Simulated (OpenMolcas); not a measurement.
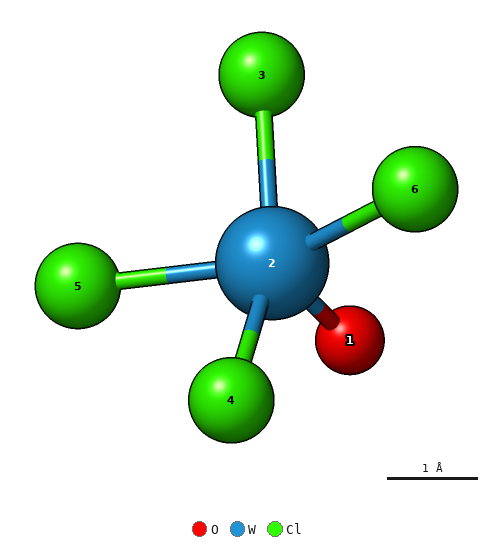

The input geometry (ball-and-stick view, seen at a tilt; atoms are numbered from 1 in the order of the input). Sticks mark near contacts. Bond lengths as drawn: Cl–W 2.29 Å and O–W 1.67 Å.

Single-point calculation, with input and output: WCl4O (part 1 of 3)

WCl4O, computed with HF/ANO-R0, RHF, sfX2C (OpenMolcas 26.06).

The geometry comes from this level: PBE0-D4/def2-TZVP.

**Input**
```
>>> EXPORT MOLCAS_PRINT=2

&gateway
  xbas
  O.ANO-R0
  W.ANO-R0
  Cl.ANO-R0
  End of Basis
  zmat
  O1
  W2 1 1.667528
  Cl3 2 2.287223 1 103.95069
  Cl4 2 2.287233 1 103.94986 3 -179.9998
  Cl5 2 2.287237 1 103.94195 4 -89.99998
  Cl6 2 2.287241 1 103.94264 5 179.99978
  End of ZMAT
  finite
  rx2c

&seward

&scf
  prorbitals
  1 2

&localisation
  occupied
  freeze
  pipek-mezey

&localisation
  fileorb
  $Project.LocOrb
  virtual
  pipek-mezey
```

Machine: 1 thread of Intel Xeon @ 2.50GHz (Skylake/Cascade Lake), 176 GiB of memory available, shared host.

Run as:
```bash
export MOLCAS_MEM=1860
pymolcas step1.inp > step1.log
```

**Output**
```
--- Start Module: gateway ---

                                              &GATEWAY

                       available to each process: 1.9 GB of memory, 1 thread

++    Symmetry information:
      ---------------------

                    Character Table for C1

                             E
                    a        1  x, y, xy, Rz, z, xz, Ry, yz, Rx, I
--

++    Basis set information:
      ----------------------

      Basis set label: O.ANO-R...2S1P.

      Electronic valence basis set:
      ------------------
      Associated Effective Charge   8.000000 au
      Associated Actual Charge      8.000000 au
      Nuclear Model: Finite nucleus - Gaussian distribution
        Gaussian exponent, Xi/bohr**(-2):  5.86314E+08

      Shell  nPrim  nBasis  Cartesian Spherical Contaminant
         s      13       2        X
         p       8       1        X

      Basis set label: W.ANO-R...6S4P3D1F.

      Electronic valence basis set:
      ------------------
      Associated Effective Charge  74.000000 au
      Associated Actual Charge     74.000000 au
      Nuclear Model: Finite nucleus - Gaussian distribution
        Gaussian exponent, Xi/bohr**(-2):  1.48137E+08

      Shell  nPrim  nBasis  Cartesian Spherical Contaminant
         s      25       6        X
         p      20       4        X
         d      15       3                 X
         f      10       1                 X

      Basis set label: CL.ANO-R...3S2P.

      Electronic valence basis set:
      ------------------
      Associated Effective Charge  17.000000 au
      Associated Actual Charge     17.000000 au
      Nuclear Model: Finite nucleus - Gaussian distribution
        Gaussian exponent, Xi/bohr**(-2):  3.84638E+08

      Shell  nPrim  nBasis  Cartesian Spherical Contaminant
         s      17       3        X
         p      11       2        X
--

++    Molecular structure info:
      -------------------------

                    ************************************************
                    **** Cartesian Coordinates / bohr, angstrom ****
                    ************************************************

     Center  Label                x              y              z                     x              y              z
        1      O1               0.000000       0.000000       0.000000              0.000000       0.000000       0.000000
        2      W2               0.000000       0.000000       3.151171              0.000000       0.000000       1.667528
        3      CL3              4.194735       0.000000       4.193202              2.219758       0.000000       2.218947
        4      CL4             -4.194768      -0.000015       4.193146             -2.219776      -0.000008       2.218917
        5      CL5             -0.000016       4.194919       4.192569             -0.000009       2.219856       2.218612
        6      CL6              0.000000      -4.194914       4.192621              0.000000      -2.219853       2.218640

                    ***************************************
                    *    InterNuclear Distances / bohr    *
                    ***************************************

               1 O1            2 W2            3 CL3           4 CL4           5 CL5           6 CL6
    1 O1       0.000000
    2 W2       3.151171        0.000000
    3 CL3      5.931167        4.322225        0.000000
    4 CL4      5.931151        4.322244        8.389503        0.000000
    5 CL5      5.930850        4.322252        5.932393        5.932404        0.000000
    6 CL6      5.930883        4.322259        5.932378        5.932391        8.389834        0.000000

                    *******************************************
                    *    InterNuclear Distances / angstrom    *
                    *******************************************

               1 O1            2 W2            3 CL3           4 CL4           5 CL5           6 CL6
    1 O1       0.000000
    2 W2       1.667528        0.000000
    3 CL3      3.138639        2.287223        0.000000
    4 CL4      3.138630        2.287233        4.439534        0.000000
    5 CL5      3.138471        2.287237        3.139287        3.139293        0.000000
    6 CL6      3.138488        2.287241        3.139279        3.139286        4.439709        0.000000
--

            Nuclear Potential Energy           1707.55440146 au

--- Stop Module: gateway /rc=_RC_ALL_IS_WELL_ ---

--- Start Module: seward ---

                                              &SEWARD

                       available to each process: 1.9 GB of memory, 1 thread

               SEWARD will generate:
                  Multipole Moment integrals up to order  2
                  Kinetic Energy integrals
                  Nuclear Attraction integrals (finite nuclei - Gaussian type)
                  One-Electron Hamiltonian integrals
                  Velocity integrals
                  Relativistic X2C integrals
                  Orbital angular momentum around ( -0.0000  -0.0000   3.4316 )
                  Velocity quadrupole around ( -0.0000  -0.0000   3.4316 )
                  Two-Electron Repulsion integrals

                   Integrals are discarded if absolute value <: 1.00E-14
                   Integral cutoff threshold is set to       <: 1.00E-16

            Nuclear Potential Energy           1707.55440146 au

      Basis set specifications :
      Symmetry species         a
      Basis functions           81

--- Stop Module: seward /rc=_RC_ALL_IS_WELL_ ---
--- Module seward spent 51 seconds ---

--- Start Module: scf ---

                                                &SCF

                       available to each process: 1.9 GB of memory, 1 thread

++    Input section:
      --------------

      Header of the integral files:

      Cartesian coordinates in angstrom:
      -----------------------------------------------------
      No.  Label        X            Y            Z
      -----------------------------------------------------
       1   O1         0.00000000   0.00000000   0.00000000
       2   W2         0.00000000   0.00000000   1.66752800
       3   CL3        2.21975809   0.00000000   2.21894716
       4   CL4       -2.21977578  -0.00000775   2.21891741
       5   CL5       -0.00000852   2.21985576   2.21861192
       6   CL6        0.00000000  -2.21985301   2.21863961
      -----------------------------------------------------
      Nuclear repulsion energy = 1707.55440146
--

++    Orbital specifications:
      -----------------------

      Symmetry species               1
                                     a
      Frozen orbitals                0
      Occupied orbitals             75
      Secondary orbitals             6
      Deleted orbitals               0
      Total number of orbitals      81
      Number of basis functions     81
--

      Molecular charge                           0.000

++    Optimization specifications:
      ----------------------------

      SCF Algorithm: Conventional
      Minimized density differences are used
      Number of density matrices in core                 5
      Maximum number of NDDO SCF iterations            400
      Maximum number of HF SCF iterations              400
      Threshold for SCF energy change             1.00E-09
      Threshold for density matrix                1.00E-04
      Threshold for Fock matrix                   1.50E-04
      Threshold for linear dependence             1.00E-09
      Threshold at which DIIS is turned on        1.50E-01
      Maximum depth in the DIIS procedure                5
      Maximum depth in the BFGS Hessian update          30
      Threshold at which QNR/C2DIIS is turned on  7.50E-02
      Threshold for Norm(delta) (QNR/C2DIIS)      1.00E-03
      All orbitals punched on: SCFORB
--

      Input vectors read from INPORB
      Orbital file label: *Guess orbitals

++ Convergence information
                                   SCF        iterations: Energy and convergence statistics

Iter     Tot. SCF        One-elec.       Two-elec.     Energy      Max Dij or  Max Fij      DNorm      TNorm      AccCon     Time
         Energy          Energy          Energy        Change      Delta Norm                                                in Sec.

 The total and one-electron energies are shifted by a value of     18000. a.u.

   1   -56.059421772-10162.287499980  8398.673676746   0.00E+00    8.23E-01*   2.97E-01*    1.74E+01   1.27E+03   None         0.
   2   -53.984475065-10274.217328815  8512.678452289   2.07E+00*   3.18E-01*   1.61E-01*    5.30E+00   1.27E+03   EDIIS        0.
   3   -56.701299707-10220.486587764  8456.230886596  -2.72E+00*   3.62E-01*   1.24E-01*    1.47E+00   1.27E+03   EDIIS        0.
   4   -56.668389055-10185.741496845  8421.518706329   3.29E-02*   6.21E-02*   6.56E-02*    4.34E-01   1.27E+03   EDIIS        0.
   5   -56.794874886-10201.191258759  8436.841982412  -1.26E-01*   3.15E-02*   1.24E-02*    1.49E-01   1.27E+03   c2DIIS       0.
   6   -56.795800356-10203.689748474  8439.339546657  -9.25E-04*   2.23E-02*   5.42E-03*    9.34E-02   1.27E+03   QNRc2DIIS    0.
   7   -56.795893809-10203.064598427  8438.714303157  -9.35E-05*   9.74E-03*   5.22E-03*    1.74E-02   1.27E+03   QNRc2DIIS    0.
   8   -56.796134789-10202.908172139  8438.557635889  -2.41E-04*   5.53E-03*   2.41E-03*    3.62E-03   1.27E+03   QNRc2DIIS    0.
   9   -56.796155612-10203.428643237  8439.078086164  -2.08E-05*   4.46E-03*   1.68E-03*    1.61E-03   1.27E+03   QNRc2DIIS    0.
  10   -56.796173553-10203.217138617  8438.866563603  -1.79E-05*   8.02E-04    1.42E-04     9.86E-04   1.27E+03   QNRc2DIIS    0.
  11   -56.796173886-10203.207612871  8438.857037524  -3.33E-07*   9.74E-05    2.27E-05     3.59E-04   1.27E+03   QNRc2DIIS    0.
  12   -56.796173895-10203.210116965  8438.859541608  -8.76E-09*   4.32E-05    9.72E-06     9.69E-05   1.27E+03   QNRc2DIIS    0.
  13   -56.796173897-10203.210251876  8438.859676519  -1.38E-09*   1.69E-05    2.54E-06     5.38E-05   1.27E+03   QNRc2DIIS    0.
  14   -56.796173897-10203.210274484  8438.859699127  -1.64E-10    1.88E-06    3.93E-07     3.28E-04   1.27E+03   QNRc2DIIS    0.

       Convergence after  14 Iterations
--

 *****************************************************************************************************************************
 *                                             SCF/KS-DFT Program, Final results                                             *
 *                                                       Final Results                                                       *
 *****************************************************************************************************************************

::    Total SCF energy                             -18056.7961738967
      One-electron energy                          -28203.2102744844
      Two-electron energy                            8438.8596991265
      Nuclear repulsion energy                       1707.5544014612
      Kinetic energy (interpolated)                 24309.2486563239
      Virial theorem                                    0.7427953216
      Total spin, S(S+1)                                0.0000000000
      Total spin, S                                     0.0000000000
      Max non-diagonal density matrix element           0.0000020868
      Max non-diagonal Fock matrix element              0.0000003735

      All orbitals with orbital energies smaller than  E(LUMO)+0.5 are printed

++    Molecular orbitals:
      -------------------

      Title: SCF orbitals

      Molecular orbitals for symmetry species 1: a

      Basis set list:
        1 O1     1s                 18 W2     4py                35 W2     5d1+               52 CL3    3py                69 CL5    2py
        2 O1     2s                 19 W2     5py                36 W2     3d2+               53 CL3    2pz                70 CL5    3py
        3 O1     2px                20 W2     2pz                37 W2     4d2+               54 CL3    3pz                71 CL5    2pz
        4 O1     2py                21 W2     3pz                38 W2     5d2+               55 CL4    1s                 72 CL5    3pz
        5 O1     2pz                22 W2     4pz                39 W2     4f3-               56 CL4    2s                 73 CL6    1s
        6 W2     1s                 23 W2     5pz                40 W2     4f2-               57 CL4    3s                 74 CL6    2s
        7 W2     2s                 24 W2     3d2-               41 W2     4f1-               58 CL4    2px                75 CL6    3s
        8 W2     3s                 25 W2     4d2-               42 W2     4f0                59 CL4    3px                76 CL6    2px
        9 W2     4s                 26 W2     5d2-               43 W2     4f1+               60 CL4    2py                77 CL6    3px
       10 W2     5s                 27 W2     3d1-               44 W2     4f2+               61 CL4    3py                78 CL6    2py
       11 W2     6s                 28 W2     4d1-               45 W2     4f3+               62 CL4    2pz                79 CL6    3py
       12 W2     2px                29 W2     5d1-               46 CL3    1s                 63 CL4    3pz                80 CL6    2pz
       13 W2     3px                30 W2     3d0                47 CL3    2s                 64 CL5    1s                 81 CL6    3pz
       14 W2     4px                31 W2     4d0                48 CL3    3s                 65 CL5    2s
       15 W2     5px                32 W2     5d0                49 CL3    2px                66 CL5    3s
       16 W2     2py                33 W2     3d1+               50 CL3    3px                67 CL5    2px
       17 W2     3py                34 W2     4d1+               51 CL3    2py                68 CL5    3px

  Index Energy  Occupation Coefficients ...

    1-2568.8354    2.0000          6 W2     1s     ( 1.000),

    2 -448.8138    2.0000          7 W2     2s     ( 0.991),

    3 -393.6499    2.0000         20 W2     2pz    ( 1.000),

    4 -393.6499    2.0000         12 W2     2px    ( 1.000),

    5 -393.6499    2.0000         16 W2     2py    (-1.000),

    6 -105.9071    2.0000          8 W2     3s     ( 0.988),

    7 -105.0294    2.0000         46 CL3    1s     ( 0.999),

    8 -105.0294    2.0000         55 CL4    1s     ( 0.999),

    9 -105.0294    2.0000         64 CL5    1s     ( 0.999),

   10 -105.0294    2.0000         73 CL6    1s     ( 0.999),

   11  -89.2075    2.0000         21 W2     3pz    ( 0.999),

   12  -89.2073    2.0000         13 W2     3px    ( 0.999),

   13  -89.2073    2.0000         17 W2     3py    (-0.999),

   14  -69.3308    2.0000         36 W2     3d2+   ( 1.000),

   15  -69.3307    2.0000         30 W2     3d0    (-1.000),

   16  -69.3307    2.0000         33 W2     3d1+   (-1.000),

   17  -69.3307    2.0000         27 W2     3d1-   (-1.000),

   18  -69.3299    2.0000         24 W2     3d2-   ( 1.000),
```

The OpenMolcas run behind this (6 atoms in its input) took 59 s of wall time on one thread of Intel Xeon Platinum 8259CL (Skylake/Cascade Lake). The machine was shared, so the time is rough.
